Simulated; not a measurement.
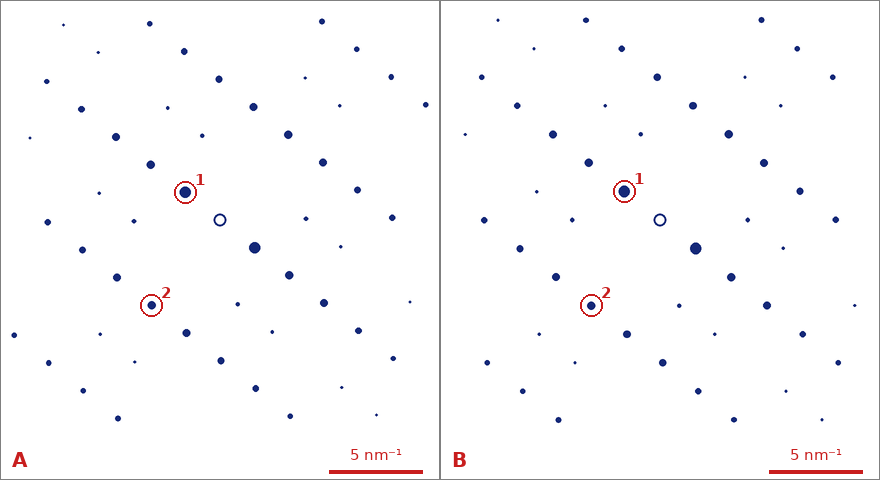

Kinematic electron diffraction patterns (120 kV, B = 0.5 Å², same scale) along [111] of the run's own cell, for the start and the end of one relaxation of GaH3 with DFT PBE, scalar-relativistic, plane waves, PAW. k mesh 12×12×8. The start is a generated model structure, and the relaxation ends in the nearest stationary point of its symmetry, not necessarily the ground state. Spot 1 is -1 1 0 and spot 2 is -1 -1 2 in both.

Start structure:

```yaml
crystal:
  lattice:
    - [4.67632, 0.00000, 0.00000]
    - [-2.33816, 4.04981, 0.00000]
    - [0.00000, 0.00000, 4.85808]
  atoms:
    - { symbol: Ga, position: [0.00000, 0.00000, 0.00000] }
    - { symbol: Ga, position: [0.00000, 0.00000, 0.50000] }
    - { symbol: H, position: [0.29113, 0.29113, 0.25000] }
    - { symbol: H, position: [0.00000, 0.29113, 0.75000] }
    - { symbol: H, position: [0.70887, 0.00000, 0.25000] }
    - { symbol: H, position: [0.70887, 0.70887, 0.75000] }
    - { symbol: H, position: [0.00000, 0.70887, 0.25000] }
    - { symbol: H, position: [0.29113, 0.00000, 0.75000] }
```

Which pattern belongs to the start structure, and which to the relaxed one?

Answer. B is the start: its cell gives d(1) = 4.050 Å, d(2) = 1.685 Å and an angle of 90.0°. A is the relaxed structure, with d(1) = 4.169 Å (+2.9 %), d(2) = 1.691 Å (+0.4 %) and 90.0°.

Summarise the relaxation behind the change.

Answer. The volume changed by +3.7 % to 11.93 Å³ an atom; with the mean shift removed, the atoms moved by up to 0.02 Å relative to the cell; the space group stayed P6_3/mcm (No. 193); the free energy fell by 1.9 meV an atom. Relaxed cell: a = 4.814 Å, b = 4.814 Å, c = 4.754 Å, α = 90.00°, β = 90.00°, γ = 120.00°.

The PBE cell relaxation behind this (8 atoms in its input) needed 1.7 min of wall time on one thread of Intel Xeon Platinum 8488C (Sapphire Rapids), with a peak memory of 0.52 GiB. The command was `dft run input.yaml --threads 1 --pin off --max-ram 2560MiB --backend cpu --events-out ev --progress --plain --runs-dir out`. The host was shared, and the program was a development build.
